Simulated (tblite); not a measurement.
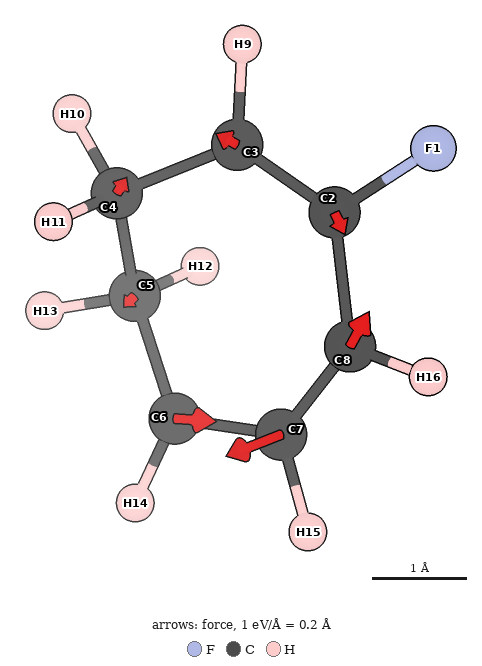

Starting geometry of C7H8F (multiplicity 2) with the computed forces as red arrows. The picture is a ball-and-stick view, seen at a tilt.

These are results of tblite, GFN2-xTB geometry optimisation, gas phase, not measurements. 

Q: Is this structure relaxed? If not, where do the atoms go?

A: It isn't relaxed: the largest force vector, on C7, is 3.91 eV/Å. The final displacements have little in common with the starting forces (cosine between the two patterns 0.24). The largest moves after the best rigid fit, 0.17 Å, are those of H11 and H15. By element the largest moves are H 0.17 Å, C 0.09 Å, F 0.04 Å. Near-neighbour distances that change, for instance: C6–C7 1.444 → 1.358 Å, C7–C8 1.341 → 1.403 Å, C2–C8 1.445 → 1.402 Å, C2–C3 1.326 → 1.356 Å. Bond angles that change, for instance: C5–C4–H11 112.2° → 108.7°, C6–C7–H15 114.1° → 116.9°, C4–C5–H12 111.1° → 108.4°. Over 45 geometry steps the energy falls by 6.50 kcal/mol. The run took 0.28 s on 1 thread of Arm Neoverse V1, on a shared host.
